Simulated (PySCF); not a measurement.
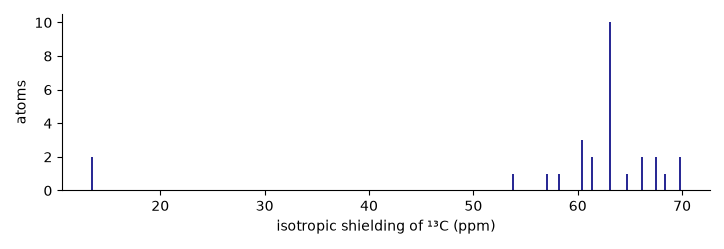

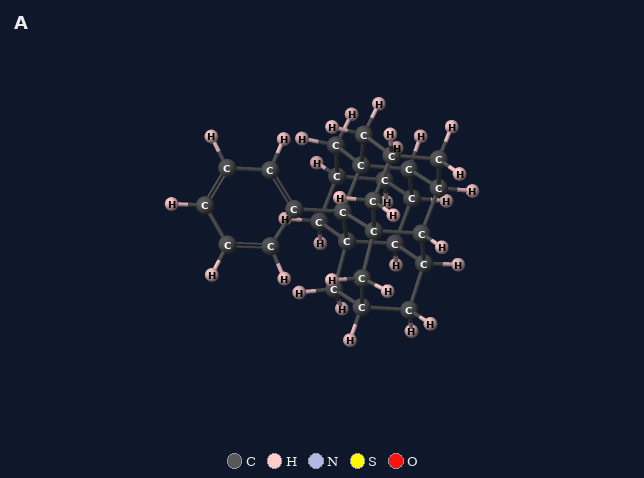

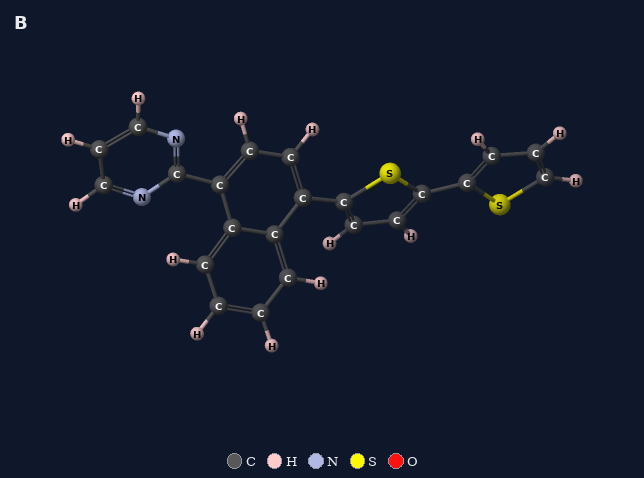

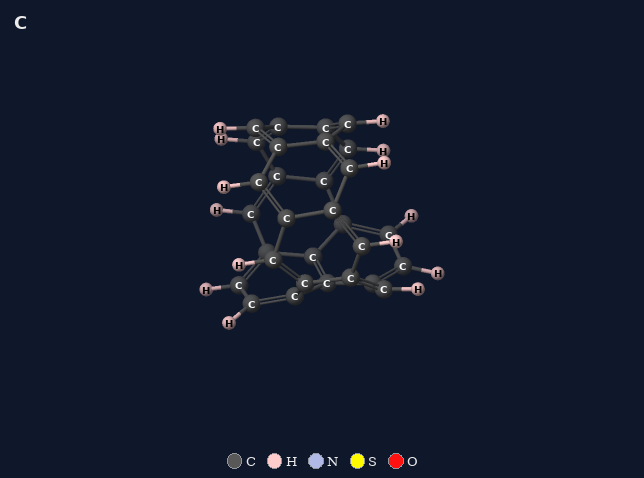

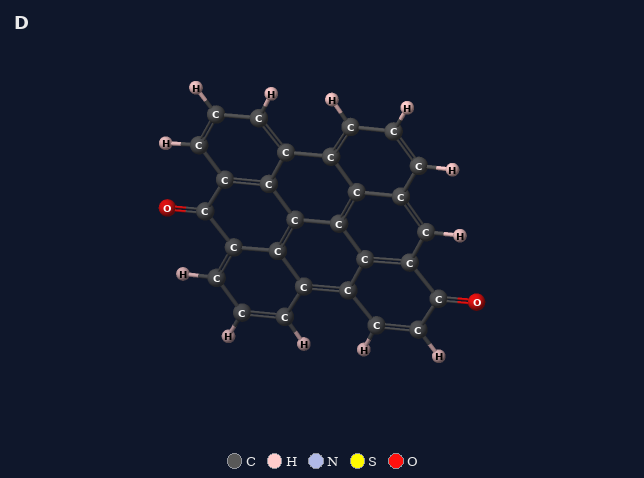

The sticks are computed shieldings of one of the molecules, for one fixed geometry (GFN2-xTB) with near-equal lines merged to their mean. Low shielding means a high chemical shift. Method: GIAO KT3/pcSseg-1 NMR shielding, non-relativistic, gas phase (PySCF 2.14.0).

**Match the spectrum to a structure.**

D, `O=c1ccc2c3cccc4c(=O)c5cccc6c7cccc8cc1c2c(c87)c(c56)c43`. Its 28 C atoms give lines at 13.4 (2 atoms), 53.8, 57.1, 58.2, 60.5 (3 atoms), 61.4 (2 atoms), 63.1 (10 atoms), 64.7, 66.2 (2 atoms), 67.5 (2 atoms), 68.4, 69.8 (2 atoms) ppm.

Time and hardware: 4 timed runs behind this (KT3/pcSseg-1 NMR shielding; inputs of 40 to 60 atoms) took 38 to 90 s of wall time each, on 1 to 2 threads of various AMD EPYC, Arm Neoverse and Intel Xeon processors. The hosts were shared with other jobs.
